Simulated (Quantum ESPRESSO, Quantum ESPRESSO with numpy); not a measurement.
# Carriers in InP (4H polytype, cell built by hand), part 7 of 7

Aim: where do the bands of InP (4H polytype, cell built by hand) have their extrema, how heavy are electrons and holes, and what Seebeck coefficient follows?

Quantum ESPRESSO 7.5; DFT PBEsol, scalar-relativistic, plane waves, GBRV ultrasoft pseudopotentials.

So far. Step 6 (Bands along a path): The path shows a direct gap of 0.63 eV (valence top at Γ, conduction bottom at Γ). Step 7 (Curvature at the band edges): The refined gap is 0.634 eV, within a few meV of the value on the ground-state mesh.

### 8. Transport from the interpolated bands (continued)

Rigid bands, constant relaxation time; rows that the mesh does not resolve are left out; y agrees with x. Transport, by row, the first 40 of 42 rows:

```csv
T (K),"doping (cm^-3, + holes)",mu - E_VBM (eV),S x (uV/K),S z (uV/K),sigma/tau x (1/(Ω m s)),sigma/tau z (1/(Ω m s)),kappa_e/tau x (W/(m K s)),kappa_e/tau z (W/(m K s)),S² sigma/tau x (W/(m K² s)),S² sigma/tau z (W/(m K² s)),"R_H, B along z (cm³/C)",Lorenz number (1e-8 V²/K²),conductivity mass (m_e),minority/majority carriers,mean S with tau ~ 1/DOS (uV/K)
300,-1.00e21,1.62,-38.6,-50.1,9.81e19,6.20e19,7.10e14,4.31e14,1.46e11,1.56e11,-0.00601,2.39,0.327,2.30e-29,-13.6
300,-3.00e20,1.461,-42.7,-39.5,3.77e19,1.84e19,2.99e14,1.68e14,6.87e10,2.86e10,-0.0218,2.72,0.271,3.60e-26,33
300,-1.00e20,1.281,-34.9,-11.6,1.47e19,1.29e19,1.17e14,9.41e13,1.79e10,1.75e9,-0.0636,2.59,0.2,1.10e-22,30.8
300,-3.00e19,1.033,-26.8,-24,6.51e18,7.19e18,4.74e13,5.27e13,4.69e9,4.13e9,-0.21,2.43,0.125,5.60e-18,1.4
300,1.00e17,0.1532,710.4,730.6,4.09e15,3.41e15,2.15e10,1.89e10,2.06e9,1.82e9,86.9,1.78,0.73,3.20e-8,678.3
300,1.00e18,0.0934,512.1,532.3,4.09e16,3.41e16,2.16e11,1.89e11,1.07e10,9.67e9,8.68,1.79,0.73,3.20e-10,480.1
300,3.00e18,0.0644,417.7,437.7,1.23e17,1.03e17,6.51e11,5.71e11,2.14e10,1.97e10,2.89,1.79,0.728,3.50e-11,385.7
300,1.00e19,0.0313,314.8,334.4,4.10e17,3.47e17,2.20e12,1.94e12,4.06e10,3.88e10,0.868,1.81,0.725,2.90e-12,282.8
300,3.00e19,-0.0028,223.2,241.3,1.23e18,1.08e18,6.88e12,6.08e12,6.13e10,6.26e10,0.29,1.87,0.717,2.60e-13,190.7
300,1.00e20,-0.0535,132.7,145.1,4.05e18,3.85e18,2.51e13,2.24e13,7.13e10,8.12e10,0.089,2.02,0.707,1.10e-14,97.9
300,3.00e20,-0.1292,77,71.4,1.14e19,1.17e19,7.96e13,7.01e13,6.75e10,5.99e10,0.0317,2.22,0.735,1.90e-16,36.4
300,1.00e21,-0.2696,41.6,20.5,3.44e19,2.52e19,2.43e14,1.73e14,5.95e10,1.06e10,0.00946,2.34,0.899,2.50e-19,17.4
600,-1.00e21,1.606,-73.9,-83.8,9.60e19,5.97e19,1.41e15,7.94e14,5.24e11,4.19e11,-0.00602,2.39,0.336,3.20e-15,-0.9
600,-3.00e20,1.432,-85.9,-78,3.64e19,2.00e19,6.26e14,4.28e14,2.68e11,1.22e11,-0.0217,3.02,0.273,3.10e-13,41.7
600,-1.00e20,1.256,-69.9,-31.8,1.47e19,1.25e19,2.75e14,2.03e14,7.20e10,1.26e10,-0.0645,2.99,0.201,2.80e-11,36.8
600,-3.00e19,1.019,-55,-49.1,6.35e18,6.95e18,9.47e13,9.46e13,1.92e10,1.67e10,-0.214,2.41,0.129,9.10e-9,3.2
600,-1.00e19,0.8437,-89,-88.7,2.80e18,3.12e18,3.66e13,3.96e13,2.22e10,2.45e10,-0.64,2.16,0.0969,8.20e-7,-41.9
600,-1.00e18,0.6366,-237.5,-238,3.50e17,3.86e17,3.92e12,4.32e12,1.97e10,2.19e10,-6.37,1.87,0.0779,4.50e-4,-174.6
600,-1.00e17,0.5087,-416.3,-418.2,3.82e16,4.20e16,6.85e11,7.03e11,6.62e9,7.35e9,-59.7,2.92,-,0.051,-358.8
600,1.00e17,0.3545,318.5,256.7,6.10e15,5.96e15,1.82e12,1.86e12,6.19e8,3.93e8,-83.4,50.5,-,0.052,-576.6
600,1.00e18,0.238,596.4,593.7,3.93e16,3.61e16,7.23e11,6.21e11,1.40e10,1.27e10,8.66,3.01,0.738,5.80e-4,176.1
600,3.00e18,0.1808,509,507.4,1.17e17,1.08e17,1.44e12,1.06e12,3.03e10,2.77e10,3.01,1.92,0.742,6.40e-5,403.3
600,1.00e19,0.1172,406.7,404.8,3.90e17,3.59e17,4.54e12,3.24e12,6.45e10,5.88e10,0.908,1.8,0.743,5.60e-6,349
600,3.00e19,0.0566,314.1,310.6,1.16e18,1.08e18,1.37e13,9.72e12,1.15e11,1.04e11,0.304,1.81,0.744,5.80e-7,260.1
600,1.00e20,-0.0185,217.6,208.8,3.83e18,3.59e18,4.64e13,3.29e13,1.81e11,1.57e11,0.0922,1.86,0.752,4.00e-8,162.1
600,3.00e20,-0.1084,142.4,121,1.10e19,1.01e19,1.41e14,9.91e13,2.24e11,1.49e11,0.0314,1.97,0.788,2.40e-9,85
600,1.00e21,-0.2603,80.6,46.8,3.39e19,2.36e19,4.53e14,2.93e14,2.20e11,5.17e10,0.00917,2.18,0.925,3.80e-11,37.2
900,-3.00e20,1.391,-124.7,-108.5,3.47e19,2.10e19,9.57e14,6.91e14,5.40e11,2.47e11,-0.0218,3.2,0.281,1.00e-8,52.8
900,-1.00e20,1.212,-111.2,-66.6,1.44e19,1.20e19,4.68e14,3.51e14,1.78e11,5.32e10,-0.0662,3.51,0.207,3.10e-7,33.6
900,-3.00e19,0.9907,-96.2,-78.6,6.05e18,6.40e18,1.60e14,1.34e14,5.60e10,3.95e10,-0.221,2.73,0.137,1.80e-5,-8.7
900,-1.00e19,0.8147,-134.2,-128.4,2.58e18,2.84e18,5.47e13,5.19e13,4.65e10,4.67e10,-0.66,2.24,0.106,5.20e-4,-66.1
900,-3.00e18,0.6741,-209,-206.6,8.95e17,9.85e17,1.81e13,1.78e13,3.91e10,4.21e10,-2.16,2.16,0.0924,0.01,-142.1
900,-1.00e18,0.58,-275.5,-276.4,3.45e17,3.79e17,1.08e13,1.01e13,2.62e10,2.90e10,-5.78,3.28,-,0.097,-219.7
900,-1.00e17,0.4971,-277.4,-295.3,1.40e17,1.52e17,1.47e13,1.29e13,1.08e10,1.33e10,-13.2,10.9,-,0.76,-302.4
900,1.00e17,0.4752,-241.1,-270.1,1.14e17,1.22e17,1.73e13,1.51e13,6.61e9,8.89e9,-15.3,15.8,-,0.76,-325
900,1.00e18,0.3979,118.1,42.9,7.88e16,7.72e16,2.40e13,2.24e13,1.10e9,1.42e8,-10.2,33.3,-,0.11,-395.7
900,3.00e18,0.32,445.3,399,1.26e17,1.13e17,1.64e13,1.60e13,2.51e10,1.80e10,0.598,14.8,0.703,0.014,-390.4
900,1.00e19,0.2266,454.2,429.9,3.74e17,3.26e17,1.13e13,9.09e12,7.72e10,6.04e10,0.835,3.27,0.788,0.0013,-27.2
900,3.00e19,0.1387,372.2,349.6,1.11e18,9.61e17,2.10e13,1.37e13,1.53e11,1.18e11,0.303,1.95,0.799,1.40e-4,233.6
900,1.00e20,0.0358,274,248.8,3.64e18,3.14e18,6.52e13,4.09e13,2.74e11,1.94e11,0.0921,1.82,0.811,1.10e-5,202
```

Mean of the diagonal. Seebeck coefficient against p-type doping:

```csv
p-type doping (cm^-3),300 K (μV/K),600 K (μV/K),900 K (μV/K)
1.0e17,717,298,-251
1.0e18,519,596,93
3.0e18,424,508,430
1.0e19,321,406,446
3.0e19,229,313,365
1.0e20,137,215,266
3.0e20,75.2,135,180
1.0e21,34.6,69.3,102
```

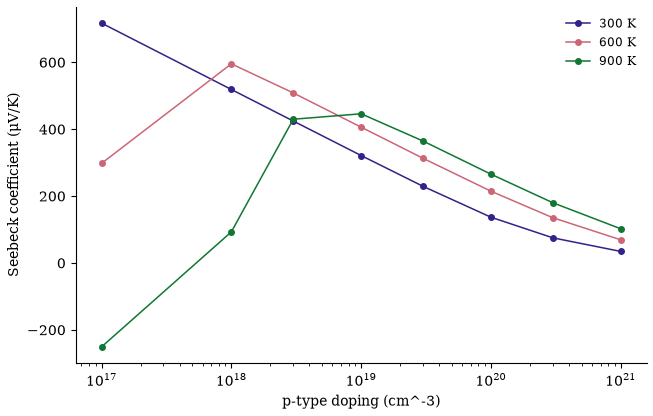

Seebeck coefficient, plotted against p-type doping.

Table of density of states by energy, zero at the valence-band maximum; read off at these points:

```csv
energy (eV),density of states (states/eV/cell)
-1.50,8.05
-1.25,6.50
-1.00,5.05
-0.75,3.04
-0.50,2.03
-0.25,1.19
0.00,0.1
0.25,0
0.50,0
0.75,0.01
1.00,0.048
1.25,0.0775
1.50,0.672
1.75,1.95
2.00,4.04
```

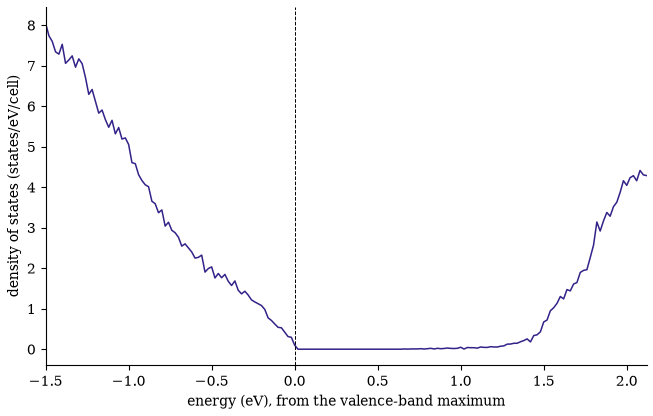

Density of states against energy.

The hot, lightly doped rows show conduction by both carriers. Its onset is set by the gap, which a semilocal level does not get right.

Settings: bands on 18×18×4 points, 758 star functions (5 a point), sums on 108×108×28; no shift of the gap.

The thermal density-of-states mass of electrons, 0.063 mₑ, differs from 0.051 mₑ from the curvature and the valley count: the sum on the mesh is rough for so light a band.

### 9. Outcome

- gap: 0.634 eV, direct
- valence-band maximum: Γ
- conduction-band minimum: Γ
- electron masses (mₑ): 0.0501, 0.0522, 0.0522
- hole masses along [100], from the top branch down (mₑ): 1.05, 0.0498, 0.215
- hole masses along [001], from the top branch down (mₑ): 0.972, 0.972, 0.0451
- Seebeck coefficient at 300 K, p-type 1e19 cm⁻³ (x, y, z): 315, 315, 334 µV/K

In words: InP (4H polytype, cell built by hand) has a direct gap of 0.63 eV at this level, from Γ to Γ, with conductivity masses of 0.051 mₑ (from the curvature) for electrons and 0.73 mₑ (thermal average) for holes. The conduction valley is nearly isotropic. It turns non-parabolic quickly (1.5 per eV), so the mass rises with filling. The valence top is 2-fold degenerate, so holes have several branches whose masses depend on direction. At 1e20 cm⁻³ and 300 K the power factor over τ is larger for holes, by a factor of 6.0; equal relaxation times are assumed, which favours heavy bands. At low doping and high temperature, carriers excited across this gap cut the Seebeck coefficient and raise the Lorenz number. In a two-band k·p picture mₑ/m* = 1 + E_P/E_g, which gives a Kane energy of 12 eV: the mass scales with the gap, so a level that opens the gap makes the electrons heavier. Between 1e17 and 1e18 cm⁻³ the Seebeck coefficient of holes falls by 198 µV/K, the (k/e) ln 10 = 198 µV/K a decade of a non-degenerate gas. The Lorenz number goes from 1.78 there (1.86 for one parabolic band at constant τ) to 2.34 at 1e21 cm⁻³, near the degenerate limit of 2.44, in 1e-8 V²/K². Semilocal functionals usually give gaps that are too small, and light masses that are too light along with them. Spin–orbit coupling is left out, which can shift and split bands of the heavier elements. The cell was built by hand with ideal stacking and relaxed free-standing, without a substrate.

Wall times in the study that this comes from, which may hold more runs than are used here (Quantum ESPRESSO's pw.x, PBEsol, InP, 8 atoms, cutoff 40 Ry), all on 4 MPI ranks of Arm Neoverse V2, shared host:

| run | k-mesh | dense mesh | runs | wall time |
| --- | --- | --- | --- | --- |
| SCF | 6×6×2 | – | 2 | 24 to 35 s each |
| cell relaxation | 6×6×2 | – | 1 | 4.4 min |
| states at fixed density | 18×18×4 | 18×18×4 | 1 | 2.9 min |
| bands at fixed density | – | – | 2 | 1.9 to 3.9 min each |

Each time is that of one step. Some steps read the files of earlier runs, which need not all be listed here.

[Launcher and loader lines and one remark on files are left out of these logs.]

[Logs are printed without paths, hosts, clocks, repeated set-up lines and the standing remarks that a program may print on its own settings, such as how far it seeks lower states.]

[Hosts, paths, dates, database ids (printed as entryN), source tags and the programs' standing remarks are cut or masked in the printed files.]
